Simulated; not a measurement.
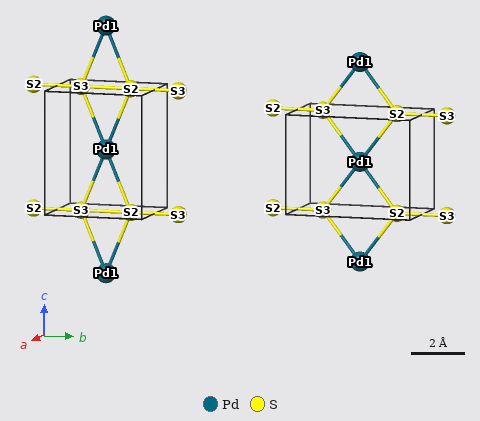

Two geometries of crystalline PdS$_{2}$ (a generated structure, set up in Pmmm) (coarse preliminary run), drawn at one scale. One is the start of a relaxation, the other its converged end. Style: ball-and-stick. Shown: the cell of the calculation, slightly off an axis.

Theory: DFT PBE, scalar-relativistic, plane waves, PAW. (plane-wave cutoff 420 eV; k-point mesh 6 × 4 × 4; occupations gaussian; smearing width 0.1 eV; no spin polarisation; cell and atoms relaxed; force threshold 0.04 eV/Å; at most 70 steps)

> Which of the two is the end point?

The right one is the relaxed one. The largest moves relative to the cell, 0.22 Å, are those of S2 and S3. S2 goes along +b. Pd stays in place. The volume changes by −1.7 %, with a 3.273 → 3.129 Å (−4.4 %), b 3.874 → 4.943 Å (+27.6 %), c 4.759 → 3.835 Å (−19.4 %). Some distances before and after: S2–S3 1.972 → 2.951 Å, Pd1–S2 2.576 → 2.420 Å, S2–S3 (another image) 1.901 → 1.992 Å. Bonds break, among them: S2–S3 (1.97 → 2.95 Å). Bond angles that change, for instance: S2–Pd1–S2 135.0° → 104.8°, Pd1–S3–Pd1 135.0° → 104.8°, Pd1–S3–S2 112.5° → 127.6°. The space group stays Pmmm (No. 47). The energy falls by 2.857 eV per cell of the calculation in 9 accepted moves (11 points after the start). The largest force component goes from 0.35 to 0.0045 eV/Å. Pressure: 11.49 GPa at the start and −0.08 GPa at the end. The SCF was repeated twice at an unchanged geometry on a basis and grid sized afresh for the cell, which shifted the energy by 63.5 meV per cell of the calculation at most. The run took 23 s on 1 thread of Arm Neoverse V2 (shared host), peak memory 0.34 GiB.

Limits of the set-up: the k-point mesh is coarse for a cell with partly filled bands; layers or molecules are held without a dispersion correction, so their spacing is unreliable.
